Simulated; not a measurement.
**AlAs, zinc blende: band edges under a change of volume**

How fast do the gaps move when the cell is scaled evenly?

Calculated with an electronic-structure code, PBEsol, PAW files of the set soft_1, cutoff 600 eV, Fermi–Dirac smearing 0.02 eV, k-mesh 8×8×8, no spin polarisation, no spin-orbit coupling.

Reference cell, relaxed at zero pressure with PBEsol (F-43m): a = 4.0125 Å, b = 4.0125 Å, c = 4.0125 Å, α = 60.00°, β = 60.00°, γ = 60.00°.

```
atom       x       y       z
  As  0.7500  0.7500  0.7500
  Al  0.0000  0.0000  0.0000
```

Levels are read on the k-mesh and along lines from Γ to X = (0.5, 0, 0.5), L = (0.5, 0.5, 0.5), K = (0.375, 0.375, 0.75) and W = (0.5, 0.25, 0.75) in the reciprocal basis of this cell (the letters only name these points), and count from the highest filled level.

```csv
ln(V/V0),gap (eV),direct gap at Γ (eV),lowest empty at X (eV),lowest empty at L (eV)
−0.0619,1.233,2.398,1.233,2.290
−0.0408,1.272,2.229,1.272,2.209
0.0000,1.343,1.909,1.343,2.056
0.0198,1.376,1.757,1.376,1.983
0.0392,1.407,1.609,1.407,1.912
0.0583,1.436,1.467,1.436,1.843
```

**Question.** Fit the lowest empty level at X and give it at ln(V/V0) = −0.0202, a row left out above.

A straight line through the 6 rows: the means are 0.002433 for ln(V/V0) and 1.3445 for the level, Σ(Δx)² = 0.01079 and ΣΔxΔy = 0.01827, so the slope is 0.01827/0.01079 = 1.6933 and the intercept 1.3445 − (1.6933)(0.002433) = 1.3404.

The slope is the volume deformation potential of this gap, 1.69 eV, as a mean over the range. The line gives 1.306 eV. The run itself gives 1.309 eV, so the estimate misses by 0.003 eV; the fitted rows themselves lie up to 0.003 eV off the law.

The gap lies below the direct one at Γ in every row. Semilocal functionals give gaps that are too small, and the error differs from valley to valley, so the order of close valleys can be wrong too. Spin-orbit coupling, left out here, splits the valence top by 0.1 eV or more with such elements and lowers the gap.

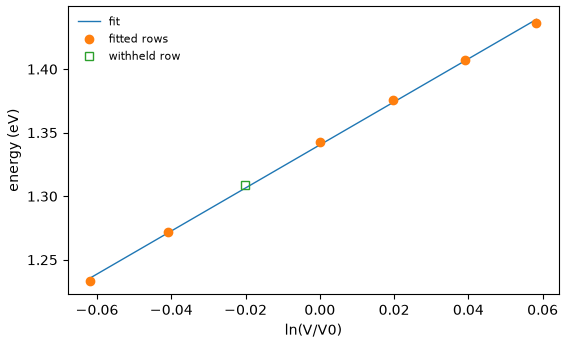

The fitted law, the rows behind it and the withheld row.

Wall times in the study that this comes from, which may hold more runs than are used here (PBEsol, AlAs, 2 atoms, cutoff 600 eV), all on 8 threads of Arm Neoverse V2, shared host:

| run | k-mesh | runs | wall time |
| --- | --- | --- | --- |
| cell relaxation | 9×9×9 | 1 | 2 s |
| relaxation of atoms and bands | 8×8×8 | 7 | 1.8 to 1.9 s each |

[Logs are printed without paths, hosts, clocks, repeated set-up lines and the standing remarks that a program may print on its own settings, such as how far it seeks lower states.]
